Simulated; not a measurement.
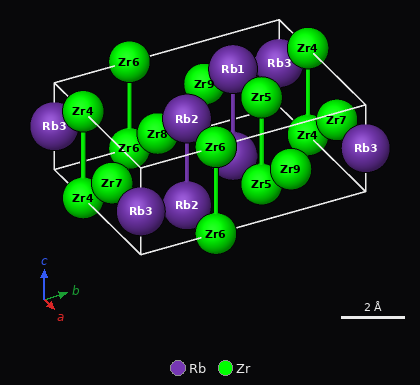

Figure 1. The starting structure (ball-and-stick view of the cell of the calculation, seen slightly off an axis; atoms are numbered from 1 in the order of the input). An atom can appear more than once, as a periodic image.

**RbZr₂: geometry relaxation (part 1 of 2)**

RbZr₂ (9 atoms in the cell), computed with DFT PBE, scalar-relativistic, plane waves, PAW, no spin polarisation.

The structure was made by swapping elements on the sites of another compound; it need not be a known phase. It belongs to a series of runs on one base structure; here: Fe2P type (P-62m, No. 189). Figures and captions count atoms from 1; the log counts them from 0 in places.

### What the program printed
```
Engine: dft, x86_64-unknown-linux-gnu
Pseudopotentials: kind: paw
Pseudopotential: Rb, paw, valence charge 9, recommended cutoff 420 eV (normal), Rb.paw
Pseudopotential: Zr, paw, valence charge 12, recommended cutoff 420 eV (normal), Zr.paw
Functional definition: PBE
  parameter kappa = 0.804
  parameter beta = 0.06672455060314922
  exchange = pbe_x(kappa = kappa, mu = beta*pi^2/3)
  correlation = pbe_c(beta = beta)
Crystal: 9 atoms, lattice volume = 258.544 Å³
Basis set: ecut = 420 eV, 5037 PW (Γ), exchange–correlation on 144×144×40 points (8 copies of the dense FFT grid, shifted against one another)
Bands: 60, of which v1, the nominal top of the filled ones, is band 50 counted from 1 (49 counted from 0)
Symmetry: 12 space group operations
Space group: P-62m (ITA 189), of the structure as read, at distance tolerance 6.4e-5 Å
k-points: 12 of 54 (time reversal used)
Non-local potential: Rb, projectors of the file, l = 0: 3, l = 1: 2, l = 2: 2
Non-local potential: Zr, projectors of the file, l = 0: 3, l = 1: 2, l = 2: 2, l = 3: 2
PAW form: soft (Blöchl's): semilocal exchange-correlation on the pseudo side does not see the compensation charge
PAW one-centre angular grid: Rb, 110 points (default); XC on 64 Gauss nodes
PAW one-centre angular grid: Zr, 590 points (default); XC on 64 Gauss nodes
Initial density: superposition of atomic densities (neutral atoms: chi_scale 0, normalization atom), corrected by the library's trained network
Initial wavefunctions: pseudopotential atomic-orbital guess
Functional: x = pbe(κ = 0.804, μ = 0.2195149727645171), c = pbe(β = 0.06672455060314922)
SCF iter   1: F=—  HF=-34895.416029 eV  |F-HF|=—  |Δ(HF+E_count)|=         —  Δρ=4.60e-3  dr2=9.69e-2  ethr=1.77e-3  ⟨swp⟩=9.2  Hψ=3256  notcnv=0
preconditioner: auto → Kerker (q_TF=auto, 2.325 Å⁻¹)  [metal: Δε(μ)=0.054 eV  Ē_g=6.545 eV  σ=0.100 eV  W_gap=0.29  n_scr=50 (ndim 8)  ℏωp=15.5 eV  f_vac=0.000  D(μ)=14.83/eV (n_scr^D=146)]
SCF iter   2: F=—  HF=-34895.404691 eV  |F-HF|=—  |Δ(HF+E_count)|=   1.13e-2  Δρ=2.68e-3  dr2=3.94e-2  ethr=9.79e-5  ⟨swp⟩=1.5  Hψ=847  notcnv=0  defer=1
SCF iter   3: F=—  HF=-34895.397645 eV  |F-HF|=—  |Δ(HF+E_count)|=   7.05e-3  Δρ=5.03e-4  dr2=1.16e-3  ethr=3.98e-5  ⟨swp⟩=2.0  Hψ=836  notcnv=0  defer=1
SCF iter   4: F=—  HF=-34895.397422 eV  |F-HF|=—  |Δ(HF+E_count)|=   2.23e-4  Δρ=1.74e-4  dr2=2.84e-4  ethr=1.17e-6  ⟨swp⟩=2.0  Hψ=1277  notcnv=0  defer=1
SCF iter   5: F=—  HF=-34895.397354 eV  |F-HF|=—  |Δ(HF+E_count)|=   6.77e-5  Δρ=6.14e-5  dr2=1.65e-5  ethr=2.87e-7  ⟨swp⟩=2.0  Hψ=869  notcnv=0  defer=1
SCF iter   6: F=—  HF=-34895.396868 eV  |F-HF|=—  |Δ(HF+E_count)|=   4.86e-4  Δρ=1.69e-5  dr2=1.22e-6  ethr=1.66e-8  ⟨swp⟩=2.0  Hψ=1219  notcnv=0  defer=7
SCF iter   7: F=—  HF=-34895.396868 eV  |F-HF|=—  |Δ(HF+E_count)|=   2.19e-7  Δρ=4.82e-6  dr2=1.13e-7  ethr=1.23e-9  ⟨swp⟩=2.0  Hψ=887  notcnv=0  defer=7
SCF iter   8: F=-34895.396868 eV  HF=-34895.396868 eV  |F-HF|=5.09e-11  |Δ(HF+E_count)|=   1.28e-8  Δρ=1.18e-6  dr2=4.89e-9  ethr=1.01e-10  ⟨swp⟩=13.8  Hψ=2975  notcnv=0
SCF 1 converged in 8 iterations: F = -34895.396868 eV  dr2 = 4.89e-9
  greatest PAW one-centre occupation: 0.996 electrons in one spin orbital (limit 2), on the Zr atom at site 8 (counted from 0), in its partial waves of l = 0
relax step   1: F+E_penalty+E_count = -34895.39686850 eV  Δ(F+E_penalty+E_count) = +0.000e0 eV  max|allowed force component| = 7.351e-2 eV/Å  Δτ_max = 0.0000 Å  P = +0.204 GPa  Ω = 258.544 Å³  (8 SCF iters, dr2 threshold 1.00e-7 eV, accepted)
Crystal: 9 atoms, lattice volume = 253.057 Å³
Basis set: ecut = 420 eV, 4953 PW (Γ), exchange–correlation on 144×144×40 points (8 copies of the dense FFT grid, shifted against one another)
Initial density: handed on by an earlier stage of this run
Initial wavefunctions: those handed on with the density
iter 1 solved again at ethr=4.15e-5 eV; its pass at ethr=3.10e-3 eV (dr2=4.11e-2 eV) is discarded
SCF iter   1: F=—  HF=-34895.509339 eV  |F-HF|=—  |Δ(HF+E_count)|=         —  Δρ=3.64e-3  dr2=4.22e-2  ethr=4.15e-5  ⟨swp⟩=1.6  Hψ=3704  notcnv=0
preconditioner: auto → Kerker (q_TF=auto, 2.333 Å⁻¹)  [metal: Δε(μ)=0.035 eV  Ē_g=6.451 eV  σ=0.100 eV  W_gap=0.19  n_scr=50 (ndim 8)  ℏωp=15.7 eV  f_vac=0.000  D(μ)=14.54/eV (n_scr^D=146)]
SCF iter   2: F=—  HF=-34895.500181 eV  |F-HF|=—  |Δ(HF+E_count)|=   9.16e-3  Δρ=1.83e-3  dr2=1.21e-2  ethr=4.15e-5  ⟨swp⟩=1.0  Hψ=720  notcnv=0
SCF iter   3: F=—  HF=-34895.496598 eV  |F-HF|=—  |Δ(HF+E_count)|=   3.58e-3  Δρ=3.51e-4  dr2=8.75e-4  ethr=1.23e-5  ⟨swp⟩=2.8  Hψ=1126  notcnv=0
SCF iter   4: F=—  HF=-34895.495894 eV  |F-HF|=—  |Δ(HF+E_count)|=   7.04e-4  Δρ=1.03e-4  dr2=5.55e-5  ethr=8.84e-7  ⟨swp⟩=2.0  Hψ=910  notcnv=0
SCF iter   5: F=—  HF=-34895.495886 eV  |F-HF|=—  |Δ(HF+E_count)|=   8.72e-6  Δρ=3.04e-5  dr2=3.70e-6  ethr=5.60e-8  ⟨swp⟩=2.0  Hψ=1007  notcnv=0
SCF iter   6: F=-34895.495886 eV  HF=-34895.495886 eV  |F-HF|=4.38e-8  |Δ(HF+E_count)|=   4.94e-7  Δρ=8.58e-6  dr2=2.56e-7  ethr=9.09e-10  ⟨swp⟩=7.7  Hψ=2973  notcnv=0
SCF 2 converged in 6 iterations: F = -34895.495886 eV  dr2 = 2.56e-7
relax step   2: F+E_penalty+E_count = -34895.49588603 eV  Δ(F+E_penalty+E_count) = -9.902e-2 eV  max|allowed force component| = 1.494e-2 eV/Å  Δτ_max = 0.0193 Å  P = +0.312 GPa  Ω = 253.057 Å³  energy of the carried Pulay correction = +3.263e-4 eV  (6 SCF iters, dr2 threshold 9.00e-7 eV, accepted)
Crystal: 9 atoms, lattice volume = 255.237 Å³
Basis set: ecut = 420 eV, 5001 PW (Γ), exchange–correlation on 144×144×40 points (8 copies of the dense FFT grid, shifted against one another)
iter 1 solved again at ethr=5.21e-6 eV; its pass at ethr=3.10e-3 eV (dr2=5.16e-3 eV) is discarded
SCF iter   1: F=—  HF=-34895.499405 eV  |F-HF|=—  |Δ(HF+E_count)|=         —  Δρ=7.66e-4  dr2=5.33e-3  ethr=5.21e-6  ⟨swp⟩=2.5  Hψ=3058  notcnv=0
preconditioner: auto → Kerker (q_TF=auto, 2.330 Å⁻¹)  [metal: Δε(μ)=0.051 eV  Ē_g=6.471 eV  σ=0.100 eV  W_gap=0.28  n_scr=50 (ndim 8)  ℏωp=15.6 eV  f_vac=0.000  D(μ)=14.88/eV (n_scr^D=146)]
SCF iter   2: F=—  HF=-34895.498773 eV  |F-HF|=—  |Δ(HF+E_count)|=   6.32e-4  Δρ=4.03e-4  dr2=1.77e-3  ethr=5.21e-6  ⟨swp⟩=1.1  Hψ=722  notcnv=0
SCF iter   3: F=—  HF=-34895.498463 eV  |F-HF|=—  |Δ(HF+E_count)|=   3.10e-4  Δρ=8.42e-5  dr2=7.85e-5  ethr=1.79e-6  ⟨swp⟩=2.0  Hψ=823  notcnv=0
SCF iter   4: F=—  HF=-34895.497987 eV  |F-HF|=—  |Δ(HF+E_count)|=   4.76e-4  Δρ=3.45e-5  dr2=8.47e-6  ethr=7.93e-8  ⟨swp⟩=2.0  Hψ=940  notcnv=0
iter 5 did not close the SCF: its close was put off for the readings that it lacked (scf_convergence_deferred on its scf_iter line)
SCF iter   5: F=-34895.497985 eV  HF=-34895.497985 eV  |F-HF|=2.93e-7  |Δ(HF+E_count)|=   2.23e-6  Δρ=1.21e-5  dr2=6.82e-7  ethr=8.56e-9  ⟨swp⟩=2.0  Hψ=1182  notcnv=0
SCF iter   6: F=-34895.497985 eV  HF=-34895.497985 eV  |F-HF|=1.28e-8  |Δ(HF+E_count)|=   7.24e-8  Δρ=3.55e-6  dr2=4.86e-8  ethr=6.89e-10  ⟨swp⟩=4.1  Hψ=2846  notcnv=0
SCF 3 converged in 6 iterations: F = -34895.497985 eV  dr2 = 4.86e-8
relax step   3: F+E_penalty+E_count = -34895.49798474 eV  Δ(F+E_penalty+E_count) = -2.099e-3 eV  max|allowed force component| = 1.655e-2 eV/Å  Δτ_max = 0.0085 Å  P = -0.122 GPa  Ω = 255.237 Å³  energy of the carried Pulay correction = +1.959e-4 eV  (6 SCF iters, dr2 threshold 9.00e-7 eV, accepted)
Initial wavefunctions: pseudopotential atomic-orbital guess (no wavefunctions were taken with the density)
iter 1 solved again at ethr=1.37e-6 eV; its pass at ethr=3.10e-3 eV (dr2=1.36e-3 eV) is discarded
SCF iter   1: F=—  HF=-34895.498312 eV  |F-HF|=—  |Δ(HF+E_count)|=         —  Δρ=3.30e-5  dr2=3.31e-7  ethr=1.37e-6  ⟨swp⟩=3.4  Hψ=4732  notcnv=0
eigensolver tolerance schedule: the retry pair's looser diagonalisation over-reported the residual by 4105.92 of it (diagonalisation noise at an unbounded share of the residual, at the tolerance the schedule requests for it); recorded, not acted on — ethr = c·dr2/N_el stays at c = 1.0e-1
preconditioner: auto → Kerker (q_TF=auto, 2.330 Å⁻¹)  [metal: Δε(μ)=0.055 eV  Ē_g=6.470 eV  σ=0.100 eV  W_gap=0.30  n_scr=50 (ndim 8)  ℏωp=15.6 eV  f_vac=0.000  D(μ)=14.77/eV (n_scr^D=146)]
SCF iter   2: F=—  HF=-34895.497868 eV  |F-HF|=—  |Δ(HF+E_count)|=   4.44e-4  Δρ=1.70e-5  dr2=9.46e-8  ethr=3.35e-10  ⟨swp⟩=3.1  Hψ=1778  notcnv=0
SCF iter   3: F=—  HF=-34895.497869 eV  |F-HF|=—  |Δ(HF+E_count)|=   7.02e-7  Δρ=2.31e-6  dr2=6.29e-9  ethr=9.56e-11  ⟨swp⟩=3.0  Hψ=1401  notcnv=0
iter 4 did not close the SCF: its close was put off for the readings that it lacked (scf_convergence_deferred on its scf_iter line)
SCF iter   4: F=-34895.497869 eV  HF=-34895.497869 eV  |F-HF|=1.53e-10  |Δ(HF+E_count)|=   8.93e-9  Δρ=6.17e-7  dr2=1.46e-9  ethr=6.35e-12  ⟨swp⟩=2.8  Hψ=1158  notcnv=0
iter 5 did not close the SCF: its close was put off for the readings that it lacked (scf_convergence_deferred on its scf_iter line)
SCF iter   5: F=-34895.497869 eV  HF=-34895.497869 eV  |F-HF|=4.37e-11  |Δ(HF+E_count)|=  4.07e-10  Δρ=1.23e-7  dr2=7.84e-11  ethr=1.47e-12  ⟨swp⟩=2.0  Hψ=1195  notcnv=0
SCF iter   6: F=-34895.497869 eV  HF=-34895.497869 eV  |F-HF|=7.28e-12  |Δ(HF+E_count)|=  7.28e-12  Δρ=4.24e-8  dr2=8.39e-12  ethr=1.00e-12  ⟨swp⟩=6.5  Hψ=2301  notcnv=0
SCF 4 converged in 6 iterations: F = -34895.497869 eV  dr2 = 8.39e-12
relax step   4: F+E_penalty+E_count = -34895.49786859 eV  Δ(F+E_penalty+E_count) = +1.162e-4 eV  max|allowed force component| = 1.654e-2 eV/Å  Δτ_max = 0.0000 Å  P = -0.123 GPa  Ω = 255.237 Å³  stress off target by 1.31e-1 GPa  SCF on the basis re-selected at this cell (its energy is not comparable with the rows above)  (6 SCF iters)
```

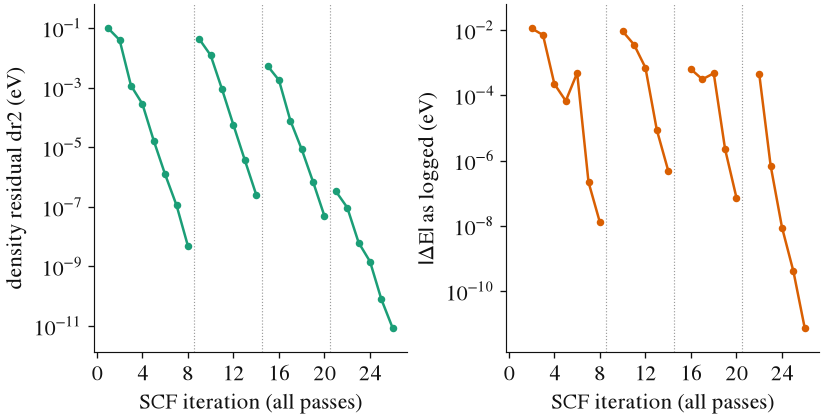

Figure 2. Convergence of the self-consistent field: density residual dr2 and size of the energy change against the SCF iteration. The dotted lines part the SCF passes of the relaxation: geometry steps, rejected trials and re-solves on a re-selected basis. The passes take 8, 6, 6 and 6 iterations.

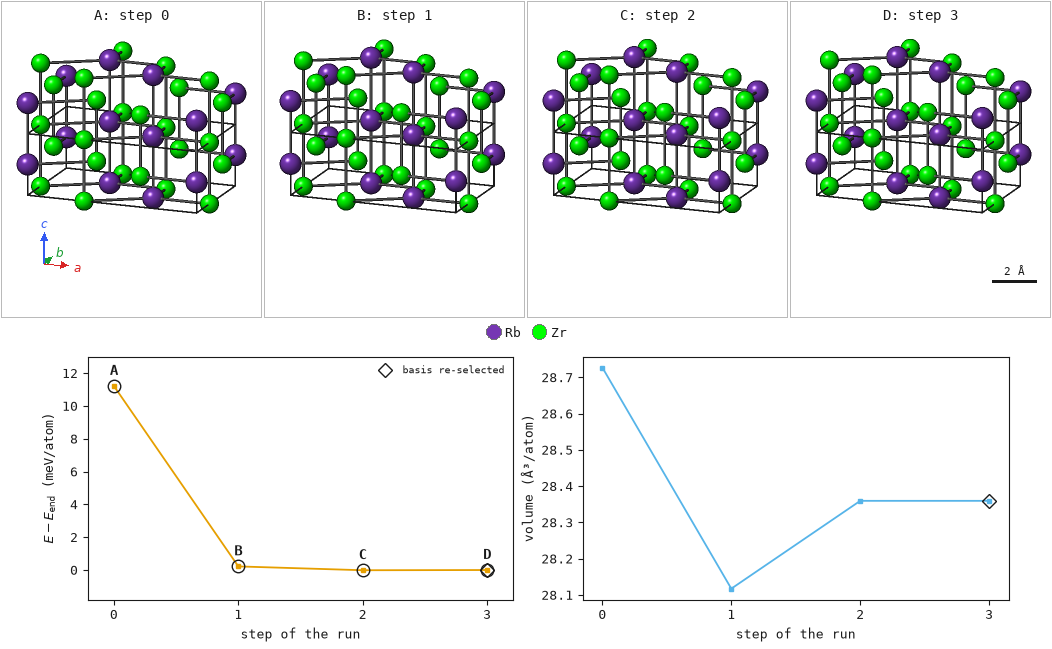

Figure 3. Frames of the relaxation (ball-and-stick view of the cell of the calculation, repeated 1 × 1 × 2, seen slightly off an axis) above the curves, on which the letters mark them (the first geometry is step 0 here and step 1 in the log).

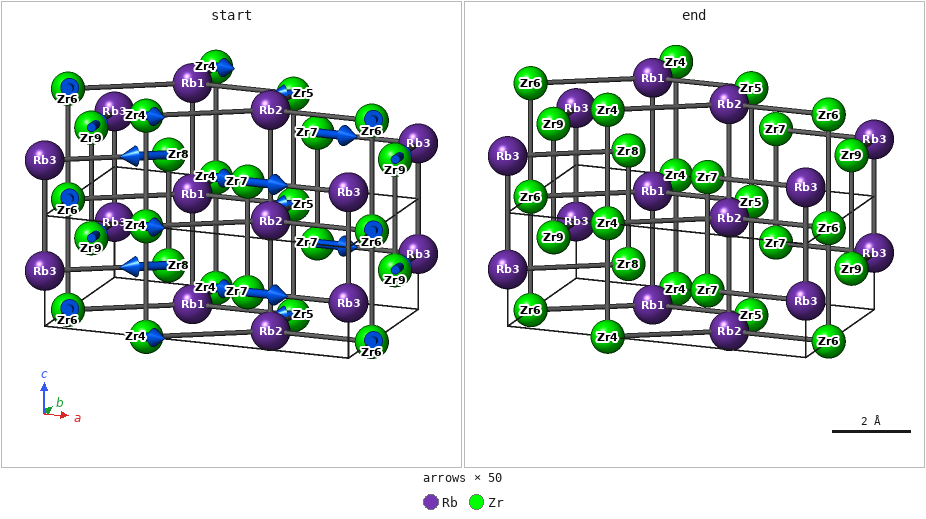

Figure 4. Before (left) and after (right) the relaxation, at one scale (ball-and-stick view of the cell of the calculation, repeated 1 × 1 × 2, seen slightly off an axis). The blue arrows give the displacements (without the part carried along by the change of the cell), magnified 50 times. The energy falls by 11.2 meV per atom in 2 geometry steps. The largest force component goes from 0.074 to 0.017 eV/Å. Pressure: 0.20 GPa at the start and −0.12 GPa at the end. The largest moves relative to the cell, 0.027 Å, are those of Zr7, Zr8 and Zr9. Rb stays in place. The drawn cell changes as follows: a = b 10.209 → 10.016 Å (−1.9 %), c 2.864 → 2.938 Å (+2.6 %); the volume changes by −1.3 %. Among the contacts that change: Rb3–Zr7 3.390 → 3.299 Å, Zr4–Zr4 2.864 → 2.938 Å, Rb1–Rb1 2.864 → 2.938 Å, Rb1–Zr4 3.399 → 3.329 Å. The space group stays P-62m (No. 189). A last SCF at the same geometry on a re-selected plane-wave basis shifts the energy by +0.0 meV per atom. (Atoms are counted from 1 in the order of the input.)

Cost: the PBE cell relaxation behind this (9 atoms in its input) needed 79 s of wall time on one thread of AMD EPYC 7R43 (Zen 3), with a peak memory of 0.57 GiB. Command: `dft run input.yaml --threads 1 --pin off --max-ram 2560MiB --backend cpu --events-out ev --progress --plain --runs-dir out`. The host was shared, so the time is rough. The program was a development build.
